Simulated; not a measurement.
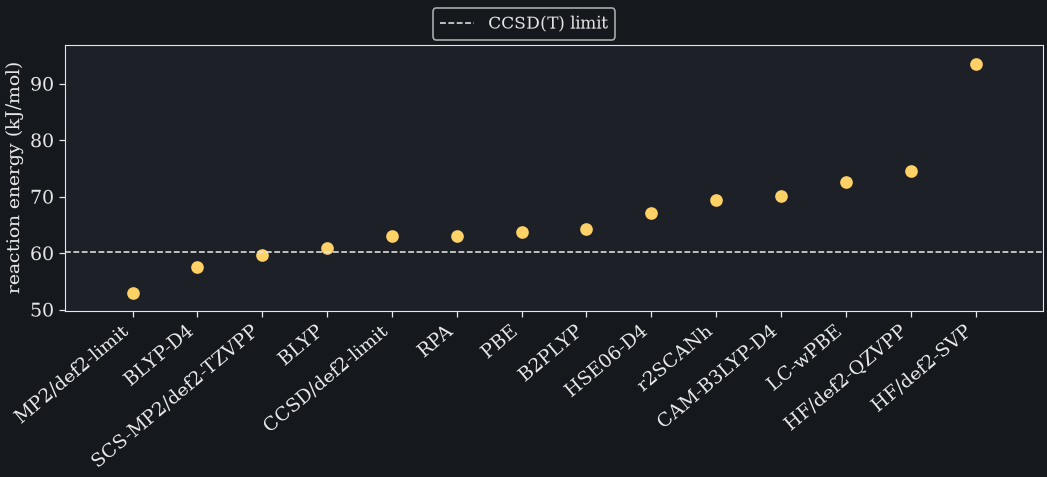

Electronic reaction energy of CH₃BClFO (OBC(F)Cl) + H₂Te ([TeH2]) → CH₂ClFTe (FC(Cl)[TeH]) + BH₃O (BO) (SMILES in brackets) at several levels (functionals in def2-TZVPP unless a basis is named), isolated molecules at PBE0-D4 triple-zeta geometries, minima by their frequencies, no zero-point or thermal terms. The line is frozen-core CCSD(T) at the basis limit (MP2 extrapolated from triple and quadruple zeta, plus CCSD(T) less MP2 in a smaller set). RPA and B2PLYP hold a correlation term that converges slowly with the basis, so part of the distance to the limit is basis error. No dispersion term is added to BLYP, PBE, B2PLYP, r2SCANh and LC-wPBE. The distance of SCS-MP2/def2-TZVPP and HF/def2-SVP to the limit includes basis error. Core potentials past Kr. The limit lies 6.7 kJ/mol from CCSD(T)/def2-TZVPP, so the line itself is uncertain by a part of that.

What range do the values span, the line included?

From 53.0 kJ/mol (MP2/def2-limit) to 93.6 kJ/mol (HF/def2-SVP).

Give the values.

```csv
level,kJ/mol,less CCSD(T) limit
MP2/def2-limit,53.0,−7.2
BLYP-D4,57.6,−2.6
SCS-MP2/def2-TZVPP,59.7,−0.6
BLYP,60.8,0.6
CCSD/def2-limit,63.0,2.8
RPA,63.0,2.8
PBE,63.6,3.4
B2PLYP,64.3,4.1
HSE06-D4,67.1,6.9
r2SCANh,69.5,9.3
CAM-B3LYP-D4,70.2,10.0
LC-wPBE,72.5,12.3
HF/def2-QZVPP,74.5,14.3
HF/def2-SVP,93.6,33.3
CCSD(T) limit,60.2,0.0
```

Caveats: outer-core shells are correlated without core-valence functions, which makes the correlated values less sure; spin-orbit coupling is left out, and with Te it can shift these values; one conformer of each flexible molecule.
